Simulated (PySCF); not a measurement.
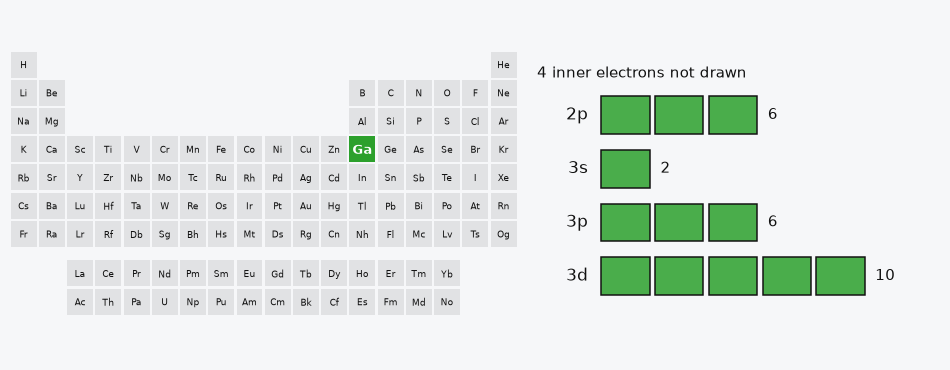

**Figure 1.** Left, the place of gallium in the periodic table; right, the outer shells of the nominal configuration: a box for each of the 2l + 1 orbitals, shaded by the share of the shell that is filled, with the electron count at the right.

Ga³⁺: atomic calculation

System: Ga³⁺, configuration 1s2 2s2 2p6 3s2 3p6 3d10, multiplicity 1.
Method: unrestricted M06-L, x2c-QZVPPall plus 1 even-tempered diffuse shell per l, spin-free X2C-1e, Gaussian nucleus (PySCF).

Input file:
```python
from pyscf import gto, scf, dft, mp, cc
import basis_set_exchange as bse
mol = gto.M(atom="Ga 0 0 0", charge=3, spin=0, symmetry="D2h",
            basis=gto.basis.parse(bse.get_basis("x2c-QZVPPall", elements=["Ga"], fmt="nwchem", augment_diffuse=1)),
            nucmod="G")
mf = dft.UKS(mol, xc="M06L").sfx2c1e()
mf.irrep_nelec = {'Ag': (5, 5), 'B1g': (1, 1), 'B2g': (1, 1), 'B3g': (1, 1), 'B1u': (2, 2), 'B2u': (2, 2), 'B3u': (2, 2)}
mf.kernel()
```

The script is an equivalent of what the driver set up; the driver started from orbitals of its own, so the log can be shorter than this script's would be, and it computed the properties (radii, ⟨L²⟩, response) afterwards. It held the occupations shell by shell, which the script's counts by irreducible representation don't always enforce.

Hardware: 1 CPU thread, shared host.

Output (extracts):
```
damping factor = 0
level_shift factor = 0
DIIS = <class 'pyscf.scf.diis.CDIIS'>
diis_start_cycle = 1
diis_space = 10
diis_damp = 0
SCF conv_tol = 1e-09
SCF conv_tol_grad = None
number electrons alpha = 14  beta = 14
XC functionals = M06L
    Y. Zhao and D. G. Truhlar.,  J. Chem. Phys. 125, 194101 (2006)
    Y. Zhao and D. G. Truhlar.,  J. Chem. Phys. 125, 194101 (2006)
    Y. Zhao and D. G. Truhlar.,  Theor. Chem. Acc. 120, 215 (2008)
cycle= 1 E= -1941.72092572293  delta_E= -0.00486  |g|= 0.0369  |ddm|= 0.103
cycle= 2 E= -1941.72078524657  delta_E= 0.00014  |g|= 0.055  |ddm|= 0.0158
cycle= 3 E= -1941.72106421257  delta_E= -0.000279  |g|= 0.00121  |ddm|= 0.00805
cycle= 4 E= -1941.72106438427  delta_E= -1.72e-07  |g|= 0.00018  |ddm|= 0.000266
cycle= 5 E= -1941.72106438761  delta_E= -3.34e-09  |g|= 1.77e-05  |ddm|= 3.38e-05
cycle= 6 E= -1941.72106438772  delta_E= -1.13e-10  |g|= 1.88e-05  |ddm|= 2.4e-05
converged SCF energy = -1941.72106438772  <S^2> = -1.2434498e-14  2S+1 = 1
```

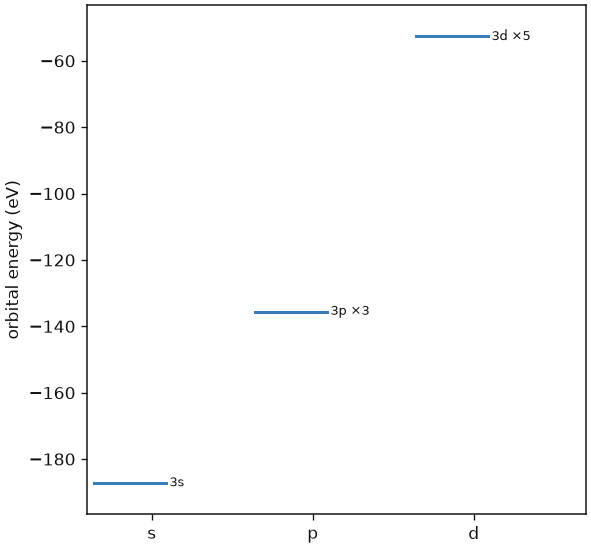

**Figure 2.** Orbital energies of the mean field, from the top down to −187.2 eV, by angular momentum; ×n counts the orbitals under one label. The highest filled orbital is 3d at −52.6 eV, the lowest empty one s at −34.3 eV.

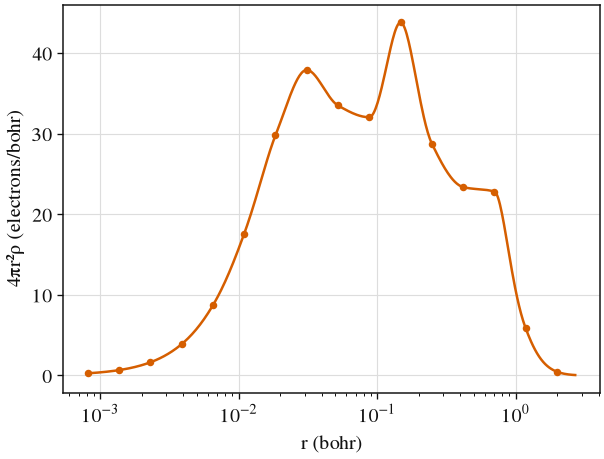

**Figure 3.** Spherically averaged radial density 4πr²ρ of the mean field; markers are the stored points, which are sparse, and the line is a monotone interpolation between them. The largest stored value is 43.8 electrons/bohr at r = 0.15 bohr. Root-mean-square radii of the shells: 1s 0.0561, 2p 0.211, 2s 0.236, 3s 0.697, 3p 0.734, 3d 0.881 bohr.

Key numbers:

| quantity | value |
| --- | --- |
| outcome | converged |
| total energy | −1941.7211 hartree |
| SCF iterations | 6 |
| CPU time | 3.1 s (integrals apart) |
